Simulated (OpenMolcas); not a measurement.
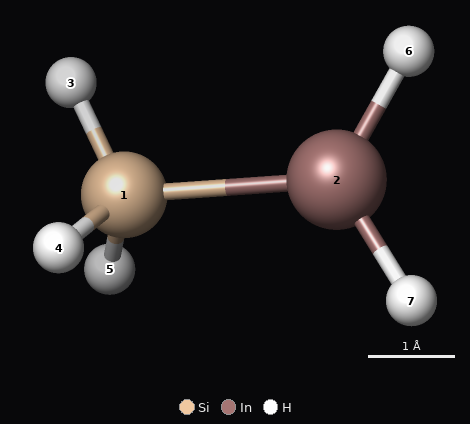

Figure 1. The input geometry (ball-and-stick view, seen at a tilt; atoms are numbered from 1 in the order of the input). Sticks mark near contacts. Bond lengths as drawn: H–In 1.73 Å, H–Si 1.49 Å and In–Si 2.57 Å.

## Single-point calculation, with input and output: InSiH₅ (part 1 of 2)

System: InSiH₅, SMILES [SiH3][InH2].
Method: CASPT2/ANO-R1, sfX2C (OpenMolcas 26.06).

The geometry comes from this level: PBE0-D4/def2-TZVP.

Input:
```
&GATEWAY
 BasisSet
 Si.ANO-R1....
 Si1 -0.667100 -0.641500 -0.642100 angstrom
 End of Basis
 BasisSet
 In.ANO-R1....
 In2 0.830800 0.837600 0.840500 angstrom
 End of Basis
 BasisSet
 H.ANO-R1....
 H3 -2.119900 -0.371100 -0.463600 angstrom
 H4 -0.432000 -2.083300 -0.345900 angstrom
 H5 -0.338000 -0.425500 -2.080000 angstrom
 H6 0.179100 2.062100 1.872000 angstrom
 H7 2.547100 0.621800 0.819100 angstrom
 End of Basis
 RICD
 Finite
 RX2C

&SEWARD

&RASSCF
 FileOrb = $CurrDir/step2.RasOrb
 Spin = 1
 Nactel = 4 0 0
 Inactive = 32
 Ras2 = 5
 OrbListing = Nothing

&CASPT2
 IPEA = 0
 Shift = 0.1
```

Command:
```bash
export MOLCAS_MEM=1860
pymolcas step8.inp > step8.log
```

Output:
```
--- Start Module: gateway ---

                                              &GATEWAY

                       available to each process: 1.9 GB of memory, 1 thread

++    Symmetry information:
      ---------------------

                    Character Table for C1

                             E
                    a        1  x, y, xy, Rz, z, xz, Ry, yz, Rx, I
--

++    Basis set information:
      ----------------------

      Basis set label: SI.ANO-R...4S3P1D.

      Electronic valence basis set:
      ------------------
      Associated Effective Charge  14.000000 au
      Associated Actual Charge     14.000000 au
      Nuclear Model: Finite nucleus - Gaussian distribution
        Gaussian exponent, Xi/bohr**(-2):  4.34677E+08

      Shell  nPrim  nBasis  Cartesian Spherical Contaminant
         s      16       4        X
         p      11       3        X
         d       7       1                 X

      Basis set label: IN.ANO-R...6S5P3D1F.

      Electronic valence basis set:
      ------------------
      Associated Effective Charge  49.000000 au
      Associated Actual Charge     49.000000 au
      Nuclear Model: Finite nucleus - Gaussian distribution
        Gaussian exponent, Xi/bohr**(-2):  1.95486E+08

      Shell  nPrim  nBasis  Cartesian Spherical Contaminant
         s      23       6        X
         p      18       5        X
         d      12       3                 X
         f       6       1                 X

      Basis set label: H.ANO-R...2S1P.

      Electronic valence basis set:
      ------------------
      Associated Effective Charge   1.000000 au
      Associated Actual Charge      1.000000 au
      Nuclear Model: Finite nucleus - Gaussian distribution
        Gaussian exponent, Xi/bohr**(-2):  2.12482E+09

      Shell  nPrim  nBasis  Cartesian Spherical Contaminant
         s       7       2        X
         p       4       1        X
--

++    Molecular structure info:
      -------------------------

                    ************************************************
                    **** Cartesian Coordinates / bohr, angstrom ****
                    ************************************************

     Center  Label                x              y              z                     x              y              z
        1      SI1             -1.260636      -1.212259      -1.213393             -0.667100      -0.641500      -0.642100
        2      IN2              1.569984       1.582835       1.588315              0.830800       0.837600       0.840500
        3      H3              -4.006030      -0.701277      -0.876077             -2.119900      -0.371100      -0.463600
        4      H4              -0.816362      -3.936866      -0.653656             -0.432000      -2.083300      -0.345900
        5      H5              -0.638727      -0.804078      -3.930630             -0.338000      -0.425500      -2.080000
        6      H6               0.338450       3.896804       3.537567              0.179100       2.062100       1.872000
        7      H7               4.813321       1.175032       1.547875              2.547100       0.621800       0.819100

                    ***************************************
                    *    InterNuclear Distances / bohr    *
                    ***************************************

               1 SI1           2 IN2           3 H3            4 H4            5 H5            6 H6
    1 SI1      0.000000
    2 IN2      4.865648        0.000000
    3 H3       2.812841        6.510172        0.000000
    4 H4       2.816766        6.417802        4.548900        0.000000
    5 H5       2.817226        6.405819        4.547482        4.537012        0.000000
    6 H6       7.157600        3.266607        7.713438        8.959148        8.878466        0.000000
    7 H7       7.086376        3.269124        9.336865        7.916538        7.978454        5.602803

               7 H7
    7 H7       0.000000

                    *******************************************
                    *    InterNuclear Distances / angstrom    *
                    *******************************************

               1 SI1           2 IN2           3 H3            4 H4            5 H5            6 H6
    1 SI1      0.000000
    2 IN2      2.574790        0.000000
    3 H3       1.488491        3.445035        0.000000
    4 H4       1.490568        3.396155        2.407174        0.000000
    5 H5       1.490812        3.389813        2.406424        2.400883        0.000000
    6 H6       3.787639        1.728614        4.081775        4.740977        4.698282        0.000000
    7 H7       3.749949        1.729946        4.940856        4.189251        4.222016        2.964875

               7 H7
    7 H7       0.000000

                    **************************************
                    *    Valence Bond Angles / degree    *
                    **************************************
                          Atom centers                 Phi
                      3 H3       1 SI1      4 H4       107.81
                      3 H3       1 SI1      5 H5       107.75
                      4 H4       1 SI1      5 H5       107.28
--

            Nuclear Potential Energy            214.18810870 au

--- Stop Module: gateway /rc=_RC_ALL_IS_WELL_ ---
--- Module gateway spent 6 seconds ---

--- Start Module: seward ---

                                              &SEWARD

                       available to each process: 1.9 GB of memory, 1 thread

               SEWARD will generate:
                  Multipole Moment integrals up to order  2
                  Kinetic Energy integrals
                  Nuclear Attraction integrals (finite nuclei - Gaussian type)
                  One-Electron Hamiltonian integrals
                  Velocity integrals
                  Relativistic X2C integrals
                  Orbital angular momentum around (  0.9790   0.9977   1.0017 )
                  Velocity quadrupole around (  0.9790   0.9977   1.0017 )
                  Atomic mean-field integrals
                  RI decomposed two-electron repulsion integrals stored Cholesky style
                   - acCD auxiliary basis
                   - CD Threshold:   1.00E-04

                   Integrals are discarded if absolute value <: 1.00E-14
                   Integral cutoff threshold is set to       <: 1.00E-16

            Nuclear Potential Energy            214.18810870 au

      Basis set specifications :
      Symmetry species         a
      Basis functions           86

--- Stop Module: seward /rc=_RC_ALL_IS_WELL_ ---
--- Module seward spent 4 seconds ---

--- Start Module: rasscf ---

                                              &RASSCF

                       available to each process: 1.9 GB of memory, 1 thread

      Header of the ONEINT file:
      --------------------------

      OrdInt status: non-squared

      Cartesian coordinates in angstrom:
      -----------------------------------------------------
      No.  Label        X            Y            Z
      -----------------------------------------------------
       1   SI1       -0.66710000  -0.64150000  -0.64210000
       2   IN2        0.83080000   0.83760000   0.84050000
       3   H3        -2.11990000  -0.37110000  -0.46360000
       4   H4        -0.43200000  -2.08330000  -0.34590000
       5   H5        -0.33800000  -0.42550000  -2.08000000
       6   H6         0.17910000   2.06210000   1.87200000
       7   H7         2.54710000   0.62180000   0.81910000
      -----------------------------------------------------
      Nuclear repulsion energy =  214.18810870

++    Wave function specifications:
      -----------------------------

      Number of closed shell electrons          64
      Number of electrons in active shells       4
      Max number of holes in RAS1 space          0
      Max nr of electrons in RAS3 space          0
      Number of inactive orbitals               32
      Number of active orbitals                  5
      Number of secondary orbitals              49
      Spin quantum number                      0.0
      State symmetry                             1
--

++    Orbital specifications:
      -----------------------

      Symmetry species                           1
                                                 a
      Frozen orbitals                            0
      Inactive orbitals                         32
      Active orbitals                            5
      RAS1 orbitals                              0
      RAS2 orbitals                              5
      RAS3 orbitals                              0
      Secondary orbitals                        49
      Deleted orbitals                           0
      Number of basis functions                 86
--

++    CI expansion specifications:
      ----------------------------

      Number of CSFs                            50
      Number of spin combinations               55
      Number of determinants                   100
      Number of root(s) required                 1
      Root chosen for geometry opt.              1
      CI root used                               1

      highest root included in the CI            1
      max. size of the explicit Hamiltonian     50
--

++    Optimization specifications:
      ----------------------------

      RASSCF algorithm: LK RI/DF
      Maximum number of macro iterations       200
      Maximum number of SX iterations          100
      Threshold for RASSCF energy            1.000E-08
      Threshold for max MO rotation          1.000E-01
      Threshold for max BLB element          1.000E-04
      Level shift parameter                  5.000E-01
      Make Quasi-Newton update
--

      The MO-coefficients are taken from the file:
      step2.RasOrb
      Title: RASSCF average (pseudo-natural) orbitals

      Total molecular charge    0.00

      ************************************************************************************************************************
      *                                            Wave function control section                                             *
      ************************************************************************************************************************

                                         RASSCF iterations: Energy and convergence statistics
                                         ----------------------------------------------------

          iter iter root      energy       change     param      element    value   shift minimum  type update hh:mm:ss
 Nr of preliminary CI iterations:   1
      Total energies have been shifted. Add                -6000.00 au
        1   1    4    1  -170.75546970    0.00E+00  -5.15E-05   26  71 1 -3.09E-06   0.07   0.00    SX    NO    0:00:00
        2   1    4    1  -170.75546970   -4.70E-10   5.02E-05   26  71 1  1.63E-06   0.07   0.00    SX    NO    0:00:00
        3   1    3    1  -170.75546970   -2.54E-10  -4.89E-05   26  71 1 -8.37E-07   0.07   0.00    SX    NO    0:00:00
        4   1    3    1  -170.75546970   -2.25E-10   4.75E-05   35  40 1  7.41E-07   0.07   0.00    SX    NO    0:00:00
      Convergence after  4 iterations
        5   1    3    1  -170.75546970   -1.50E-10   4.75E-05   35  40 1  7.20E-07   0.07   0.00    SX    NO    0:00:00
```

Cost: the OpenMolcas run behind this (7 atoms in its input) took 16 s (wall time) on one thread of AMD EPYC 7R43 (Zen 3). The host was shared with other jobs.
